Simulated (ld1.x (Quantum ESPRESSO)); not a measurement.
# Pseudopotential generation for europium: ultrasoft, PBEsol, part 2 of 2

Task: generate the file, and judge it by its errors in other configurations, its logarithmic derivatives, its ghosts and its cutoff.

ld1.x (Quantum ESPRESSO) 7.5; PBEsol, scalar-relativistic. Earlier steps stand in the parts before.

## (3) Transferability test

Eu.test.in

```
 &input
   title='Eu', zed=63., rel=1, dft='PBESOL', iswitch=2,
   config='[Xe] 4f7 5d0 6s2 6p0'
 /
 &test
   file_pseudo='Eu.UPF', nconf=8,
   configts(1)='4f7 5s2 5p6 5d0 6s2 6p0',
   configts(2)='4f7 5s2 5p6 5d0 6s1 6p0',
   configts(3)='4f7 5s2 5p6 5d0 6s0 6p0',
   configts(4)='4f6 5s2 5p6 5d0 6s0 6p0',
   configts(5)='4f7 5s2 5p6 5d0 6s1 6p1',
   configts(6)='4f6 5s2 5p6 5d0 6s2 6p0',
   configts(7)='4f7 5s2 5p6 5d1 6s0 6p0',
   configts(8)='4f7 5s1 5p6 5d0 6s2 6p0'
 /
```

On the command line:

```sh
ld1.x < Eu.test.in > Eu.test.out
```

Eu.test.out, the pseudopotential blocks:

```text
     ---------------------- Testing the pseudopotential ----------------------

     Eu
     scalar relativistic calculation

     atomic number is 63.00   valence charge is 17.00
     dft =PBESOL   lsd =0 sic =0 latt =0  beta=0.20 tr2=1.0E-14
     mesh =1261 r(mesh) = 100.16965 xmin = -7.00 dx = 0.01250

     n l     nl             e AE (Ry)        e PS (Ry)    De AE-PS (Ry)
     4 3     4F   1( 7.00)       -0.20258       -0.20255       -0.00003
     1 0     5S   1( 2.00)       -3.28520       -3.28517       -0.00003
     2 1     5P   1( 6.00)       -1.74866       -1.74863       -0.00003
     3 2     5D   1( 0.00)       -0.11575       -0.11573       -0.00001
     2 0     6S   1( 2.00)       -0.26760       -0.26759       -0.00001
     3 1     6P   1( 0.00)       -0.08668       -0.08667       -0.00000

     eps = 4.7E-15  iter =  8

     Etot =  -21680.610364 Ry,  -10840.305182 Ha, -294979.731335 eV
     Etotps =  -223.603674 Ry,    -111.801837 Ha,   -3042.282974 eV

     Ekin =     183.359524 Ry,      91.679762 Ha,    2494.733411 eV
     Encl =    -445.878904 Ry,    -222.939452 Ha,   -6066.491532 eV
     Ehrt =     177.834900 Ry,      88.917450 Ha,    2419.567074 eV
     Ecxc =     -60.444352 Ry,     -30.222176 Ha,    -822.387300 eV
     (Ecc =     -30.734537 Ry,     -15.367269 Ha,    -418.164683 eV)
     Epseu=     -78.474843 Ry,     -39.237421 Ha,   -1067.704627 eV

     ---------------------- End of pseudopotential test ----------------------

     ---------------------- Testing the pseudopotential ----------------------

     Eu
     scalar relativistic calculation

     atomic number is 63.00   valence charge is 17.00
     dft =PBESOL   lsd =0 sic =0 latt =0  beta=0.20 tr2=1.0E-14
     mesh =1261 r(mesh) = 100.16965 xmin = -7.00 dx = 0.01250

     n l     nl             e AE (Ry)        e PS (Ry)    De AE-PS (Ry)
     4 3     4F   1( 7.00)       -0.65801       -0.65769       -0.00031
     1 0     5S   1( 2.00)       -3.74567       -3.74558       -0.00009
     2 1     5P   1( 6.00)       -2.20792       -2.20782       -0.00010
     3 2     5D   1( 0.00)       -0.52492       -0.52489       -0.00003
     2 0     6S   1( 1.00)       -0.62627       -0.62624       -0.00003
     3 1     6P   1( 0.00)       -0.38991       -0.38998        0.00007

     eps = 1.5E-15  iter = 11

     Etot =  -21680.166761 Ry,  -10840.083381 Ha, -294973.695806 eV
     Etotps =  -223.159928 Ry,    -111.579964 Ha,   -3036.245502 eV
     dEtot_ae =       0.443603 Ry
     dEtot_ps =       0.443746 Ry,   Delta E=      -0.000143 Ry

     Ekin =     183.303163 Ry,      91.651582 Ha,    2493.966585 eV
     Encl =    -438.118433 Ry,    -219.059216 Ha,   -5960.904949 eV
     Ehrt =     170.344391 Ry,      85.172196 Ha,    2317.653514 eV
     Ecxc =     -60.172639 Ry,     -30.086320 Ha,    -818.690461 eV
     (Ecc =     -30.734537 Ry,     -15.367269 Ha,    -418.164683 eV)
     Epseu=     -78.516411 Ry,     -39.258205 Ha,   -1068.270192 eV

     ---------------------- End of pseudopotential test ----------------------

     ---------------------- Testing the pseudopotential ----------------------

     Eu
     scalar relativistic calculation

     atomic number is 63.00   valence charge is 17.00
     dft =PBESOL   lsd =0 sic =0 latt =0  beta=0.20 tr2=1.0E-14
     mesh =1261 r(mesh) = 100.16965 xmin = -7.00 dx = 0.01250

     n l     nl             e AE (Ry)        e PS (Ry)    De AE-PS (Ry)
     4 3     4F   1( 7.00)       -1.18888       -1.18845       -0.00043
     1 0     5S   1( 2.00)       -4.28282       -4.28279       -0.00003
     2 1     5P   1( 6.00)       -2.74066       -2.74064       -0.00002
     3 2     5D   1( 0.00)       -0.99657       -0.99658        0.00001
     2 0     6S   1( 0.00)       -1.01370       -1.01368       -0.00002
     3 1     6P   1( 0.00)       -0.71589       -0.71602        0.00014

     eps = 4.0E-15  iter = 13

     Etot =  -21679.348672 Ry,  -10839.674336 Ha, -294962.565144 eV
     Etotps =  -222.341585 Ry,    -111.170793 Ha,   -3025.111376 eV
     dEtot_ae =       1.261692 Ry
     dEtot_ps =       1.262089 Ry,   Delta E=      -0.000397 Ry

     Ekin =     182.966126 Ry,      91.483063 Ha,    2489.380962 eV
     Encl =    -429.048334 Ry,    -214.524167 Ha,   -5837.499974 eV
     Ehrt =     162.074662 Ry,      81.037331 Ha,    2205.138115 eV
     Ecxc =     -59.902691 Ry,     -29.951346 Ha,    -815.017633 eV
     (Ecc =     -30.734537 Ry,     -15.367269 Ha,    -418.164683 eV)
     Epseu=     -78.431348 Ry,     -39.215674 Ha,   -1067.112847 eV

     ---------------------- End of pseudopotential test ----------------------

     ---------------------- Testing the pseudopotential ----------------------

     Eu
     scalar relativistic calculation

     atomic number is 63.00   valence charge is 17.00
     dft =PBESOL   lsd =0 sic =0 latt =0  beta=0.20 tr2=1.0E-14
     mesh =1261 r(mesh) = 100.16965 xmin = -7.00 dx = 0.01250

     n l     nl             e AE (Ry)        e PS (Ry)    De AE-PS (Ry)
     4 3     4F   1( 6.00)       -2.43627       -2.46841        0.03214  !
     1 0     5S   1( 2.00)       -5.36051       -5.37574        0.01523  !
     2 1     5P   1( 6.00)       -3.74583       -3.75701        0.01118  !
     3 2     5D   1( 0.00)       -1.80325       -1.80819        0.00495
     2 0     6S   1( 0.00)       -1.62093       -1.62666        0.00573  !
     3 1     6P   1( 0.00)       -1.23618       -1.21019       -0.02599  !

     eps = 9.8E-15  iter = 16

     Etot =  -21677.552238 Ry,  -10838.776119 Ha, -294938.123406 eV
     Etotps =  -220.535648 Ry,    -110.267824 Ha,   -3000.540346 eV
     dEtot_ae =       3.058126 Ry
     dEtot_ps =       3.068027 Ry,   Delta E=      -0.009900 Ry

     Ekin =     173.225438 Ry,      86.612719 Ha,    2356.852147 eV
     Encl =    -407.001343 Ry,    -203.500671 Ha,   -5537.535370 eV
     Ehrt =     145.202944 Ry,      72.601472 Ha,    1975.586698 eV
     Ecxc =     -58.416873 Ry,     -29.208437 Ha,    -794.802048 eV
     (Ecc =     -30.734537 Ry,     -15.367269 Ha,    -418.164683 eV)
     Epseu=     -73.545814 Ry,     -36.772907 Ha,   -1000.641773 eV

     ---------------------- End of pseudopotential test ----------------------

     ---------------------- Testing the pseudopotential ----------------------

     Eu
     scalar relativistic calculation

     atomic number is 63.00   valence charge is 17.00
     dft =PBESOL   lsd =0 sic =0 latt =0  beta=0.20 tr2=1.0E-14
     mesh =1261 r(mesh) = 100.16965 xmin = -7.00 dx = 0.01250

     n l     nl             e AE (Ry)        e PS (Ry)    De AE-PS (Ry)
     4 3     4F   1( 7.00)       -0.29955       -0.30387        0.00433
     1 0     5S   1( 2.00)       -3.38598       -3.38830        0.00233
     2 1     5P   1( 6.00)       -1.84825       -1.85083        0.00258
     3 2     5D   1( 0.00)       -0.18776       -0.18870        0.00094
     2 0     6S   1( 1.00)       -0.32070       -0.32134        0.00064
     3 1     6P   1( 1.00)       -0.13123       -0.13073       -0.00049

     eps = 7.3E-15  iter = 13

     Etot =  -21680.425224 Ry,  -10840.212612 Ha, -294977.212378 eV
     Etotps =  -223.417948 Ry,    -111.708974 Ha,   -3039.756036 eV
     dEtot_ae =       0.185140 Ry
     dEtot_ps =       0.185726 Ry,   Delta E=      -0.000587 Ry

     Ekin =     183.538109 Ry,      91.769054 Ha,    2497.163182 eV
     Encl =    -444.148808 Ry,    -222.074404 Ha,   -6042.952388 eV
     Ehrt =     176.170796 Ry,      88.085398 Ha,    2396.925791 eV
     Ecxc =     -60.365527 Ry,     -30.182764 Ha,    -821.314842 eV
     (Ecc =     -30.734537 Ry,     -15.367269 Ha,    -418.164683 eV)
     Epseu=     -78.612517 Ry,     -39.306258 Ha,   -1069.577780 eV

     ---------------------- End of pseudopotential test ----------------------

     ---------------------- Testing the pseudopotential ----------------------

     Eu
     scalar relativistic calculation

     atomic number is 63.00   valence charge is 17.00
     dft =PBESOL   lsd =0 sic =0 latt =0  beta=0.20 tr2=1.0E-14
     mesh =1261 r(mesh) = 100.16965 xmin = -7.00 dx = 0.01250

     n l     nl             e AE (Ry)        e PS (Ry)    De AE-PS (Ry)
     4 3     4F   1( 6.00)       -1.25038       -1.26595        0.01557  !
     1 0     5S   1( 2.00)       -4.17896       -4.18697        0.00801  !
     2 1     5P   1( 6.00)       -2.57792       -2.58363        0.00571  !
     3 2     5D   1( 0.00)       -0.73415       -0.73503        0.00088
     2 0     6S   1( 2.00)       -0.74333       -0.74439        0.00106
     3 1     6P   1( 0.00)       -0.46600       -0.45469       -0.01131  !

     eps = 1.6E-15  iter = 17

     Etot =  -21679.906150 Ry,  -10839.953075 Ha, -294970.150007 eV
     Etotps =  -222.895681 Ry,    -111.447840 Ha,   -3032.650233 eV
     dEtot_ae =       0.704215 Ry
     dEtot_ps =       0.707993 Ry,   Delta E=      -0.003779 Ry

     Ekin =     175.100902 Ry,      87.550451 Ha,    2382.369139 eV
     Encl =    -427.487729 Ry,    -213.743864 Ha,   -5816.266851 eV
     Ehrt =     162.941887 Ry,      81.470943 Ha,    2216.937308 eV
     Ecxc =     -59.173302 Ry,     -29.586651 Ha,    -805.093790 eV
     (Ecc =     -30.734537 Ry,     -15.367269 Ha,    -418.164683 eV)
     Epseu=     -74.277439 Ry,     -37.138719 Ha,   -1010.596040 eV

     ---------------------- End of pseudopotential test ----------------------

     ---------------------- Testing the pseudopotential ----------------------

     Eu
     scalar relativistic calculation

     atomic number is 63.00   valence charge is 17.00
     dft =PBESOL   lsd =0 sic =0 latt =0  beta=0.20 tr2=1.0E-14
     mesh =1261 r(mesh) = 100.16965 xmin = -7.00 dx = 0.01250

     n l     nl             e AE (Ry)        e PS (Ry)    De AE-PS (Ry)
     4 3     4F   1( 7.00)       -0.52805       -0.52816        0.00011
     1 0     5S   1( 2.00)       -3.60844       -3.60827       -0.00016
     2 1     5P   1( 6.00)       -2.07902       -2.07882       -0.00020
     3 2     5D   1( 1.00)       -0.43589       -0.43581       -0.00008
     2 0     6S   1( 0.00)       -0.56071       -0.56068       -0.00003
     3 1     6P   1( 0.00)       -0.34090       -0.34098        0.00008

     eps = 6.5E-15  iter = 12

     Etot =  -21680.053301 Ry,  -10840.026651 Ha, -294972.152106 eV
     Etotps =  -223.046344 Ry,    -111.523172 Ha,   -3034.700103 eV
     dEtot_ae =       0.557063 Ry
     dEtot_ps =       0.557331 Ry,   Delta E=      -0.000268 Ry

     Ekin =     182.550939 Ry,      91.275470 Ha,    2483.732060 eV
     Encl =    -440.386159 Ry,    -220.193079 Ha,   -5991.758935 eV
     Ehrt =     172.447796 Ry,      86.223898 Ha,    2346.271786 eV
     Ecxc =     -60.342980 Ry,     -30.171490 Ha,    -821.008062 eV
     (Ecc =     -30.734537 Ry,     -15.367269 Ha,    -418.164683 eV)
     Epseu=     -77.315940 Ry,     -38.657970 Ha,   -1051.936952 eV

     ---------------------- End of pseudopotential test ----------------------

     ---------------------- Testing the pseudopotential ----------------------

     Eu
     scalar relativistic calculation

     atomic number is 63.00   valence charge is 17.00
     dft =PBESOL   lsd =0 sic =0 latt =0  beta=0.20 tr2=1.0E-14
     mesh =1261 r(mesh) = 100.16965 xmin = -7.00 dx = 0.01250

     n l     nl             e AE (Ry)        e PS (Ry)    De AE-PS (Ry)
     4 3     4F   1( 7.00)       -1.07402       -1.07842        0.00440
     1 0     5S   1( 1.00)       -4.13126       -4.13363        0.00236
     2 1     5P   1( 6.00)       -2.55083       -2.55312        0.00229
     3 2     5D   1( 0.00)       -0.73370       -0.73427        0.00057
     2 0     6S   1( 2.00)       -0.74326       -0.74337        0.00010
     3 1     6P   1( 0.00)       -0.46497       -0.46106       -0.00391

     eps = 9.1E-15  iter = 17

     Etot =  -21676.916253 Ry,  -10838.458127 Ha, -294929.470393 eV
     Etotps =  -219.906329 Ry,    -109.953165 Ha,   -2991.978029 eV
     dEtot_ae =       3.694111 Ry
     dEtot_ps =       3.697345 Ry,   Delta E=      -0.003234 Ry

     Ekin =     189.291666 Ry,      94.645833 Ha,    2575.444323 eV
     Encl =    -430.340043 Ry,    -215.170021 Ha,   -5855.074562 eV
     Ehrt =     164.370050 Ry,      82.185025 Ha,    2236.368461 eV
     Ecxc =     -59.604819 Ry,     -29.802409 Ha,    -810.964872 eV
     (Ecc =     -30.734537 Ry,     -15.367269 Ha,    -418.164683 eV)
     Epseu=     -83.623184 Ry,     -41.811592 Ha,   -1137.751379 eV

     ---------------------- End of pseudopotential test ----------------------
```

Energies count from the reference configuration 4f7 5s2 5p6 5d0 6s2 6p0; the error is all-electron less pseudo.

| valence configuration | charge | ΔE all-electron (eV) | error AE − PS (meV) |
| --- | --- | --- | --- |
| 4f7 5s2 5p6 5d0 6s1 6p0 | +1 | 6.036 | -1.9 |
| 4f7 5s2 5p6 5d0 6s0 6p0 | +2 | 17.166 | -5.4 |
| 4f6 5s2 5p6 5d0 6s0 6p0 | +3 | 41.608 | -135 |
| 4f7 5s2 5p6 5d0 6s1 6p1 | 0 | 2.519 | -8.0 |
| 4f6 5s2 5p6 5d0 6s2 6p0 | +1 | 9.581 | -51 |
| 4f7 5s2 5p6 5d1 6s0 6p0 | +1 | 7.579 | -3.6 |
| 4f7 5s1 5p6 5d0 6s2 6p0 | +1 | 50.261 | -44 |

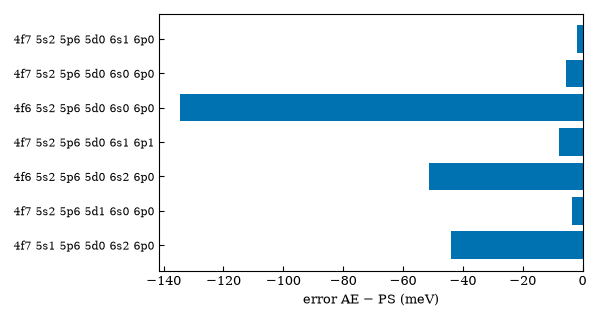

Error of the potential in each test configuration.

## (4) Scattering by logarithmic derivatives

Taken from the files of the generation run. The phase is arctan(r·u′/u) with u = r·R, unwrapped, with energies in Ry. A pole is an energy at which the radial function vanishes at the test radius. The pseudo phase is shifted by a multiple of π to meet the all-electron one at the reference energy. Levels narrower than the energy grid can be missing from the poles. Left out: p, where the overlap operator is not positive , so their phases aren't trusted. The last column is the largest difference on the grid between −1 and +1 Ry.

| channel | radius (bohr) | reference (Ry) | poles AE | poles PS | window around the reference with phases within 0.05 rad (Ry) | largest difference near zero (rad) |
| --- | --- | --- | --- | --- | --- | --- |
| s | 2.69 | -0.27 | -3.15, 3.88 | -3.15, 3.71, 4.53 | below 4.0 | 0.001 |
| d | 2.69 | -0.12 | 1.10 | 1.10 | below 3.1 | 0.000 |
| f | 2.69 | -0.20 | -0.14, 4.26 | -0.14, 4.26 | the whole range | 0.000 |

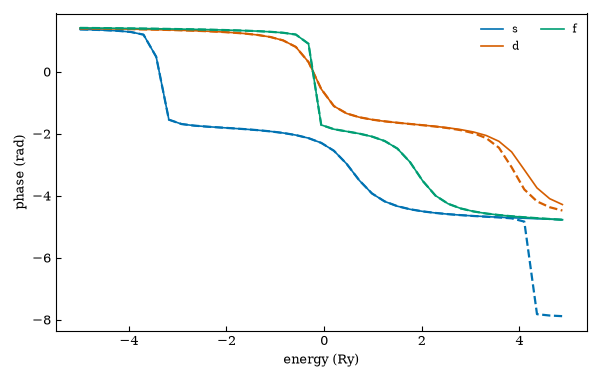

Phases by channel: all-electron solid, pseudo dashed.

## (5) Cutoff and ghost test in a Bessel basis

A separate test, outside the generator: the pseudo-atom's Hamiltonian at the reference potential is diagonalised in spherical Bessel functions j_l(qr) that vanish at 20 bohr, with q² up to the cutoff.

No cutoffs are read. The overlap operator is not positive in p (lowest eigenvalue -0.044), so the test is not defined there. The ghost test is not conclusive.

## (6) Summary of results

This closing draws on all 2 parts.

```
                                                quantity                                  value
                                                 cutoffs                         not determined
                                            bound ghosts                         not determined
                            largest test error (AE − PS)  -135 meV, for 4f6 5s2 5p6 5d0 6s0 6p0
largest phase difference near zero energy, channels read                              0.001 rad
         lowest eigenvalue of the overlap (Bessel basis)                             -0.044 (p)
               density cutoff estimated by the generator                                1257 Ry
```

What this shows: The overlap operator is not positive definite in p, so a plane-wave run would break down once the basis is large enough. By total energies transferability is poor: the largest error is 135 meV on 41.6 eV, for 4f6 5s2 5p6 5d0 6s0 6p0. No cutoffs are read. Ghosts could not be judged. Near zero energy the phases of the channels with partial waves that could be evaluated agree within 0.001 rad.

The run behind this took 2.9 s of wall time on one thread of Arm Neoverse V1. The machine was shared with other jobs.
